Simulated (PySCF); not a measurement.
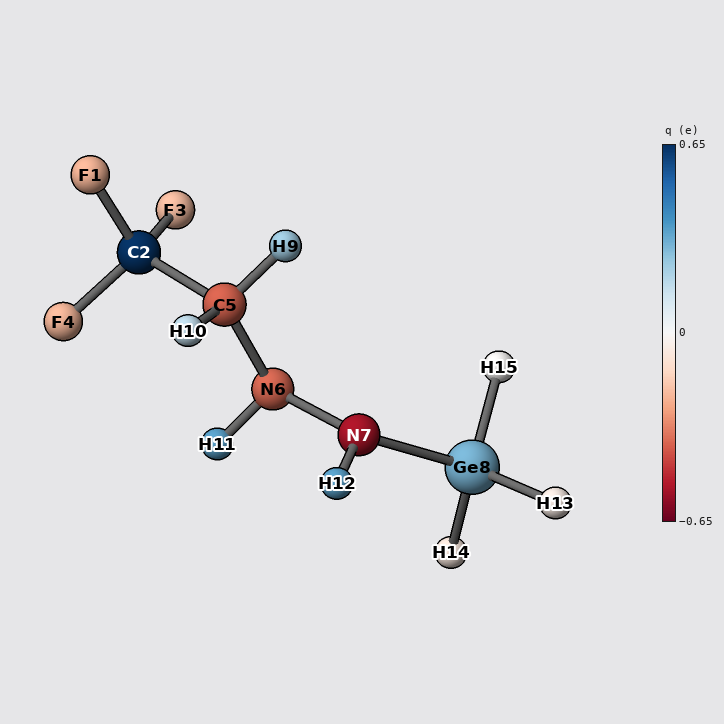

Atoms are coloured by their ESP-fitted charges. The geometry was computed by an optimisation with GFN2-xTB. No frequency run is at hand to confirm it as a minimum. Method: PBE0/pcSseg-1, gas phase (PySCF 2.14.0).

Question: Which atom carries the highest charge (most positive or least negative)?

Answer: C2 (0.64 e).

Question: And the lowest?

Answer: N7 (−0.53 e).

Give the ESP-fitted charges atom by atom.

```tsv
atom	value (e)
F1	−0.21
C2	0.64
F3	−0.20
F4	−0.21
C5	−0.38
N6	−0.37
N7	−0.53
Ge8	0.30
H9	0.22
H10	0.16
H11	0.35
H12	0.35
H13	−0.05
H14	−0.06
H15	−0.01
```

The geometry is semi-empirical. Around Ge such bond lengths and angles can be off by a tenth of an ångström or more and by several degrees, and values that hang on the shape move with them.

Time and hardware: the PBE0/pcSseg-1 NMR shielding run behind this (15 atoms in its input) took 89 s (wall time) on one thread (processor not recorded).
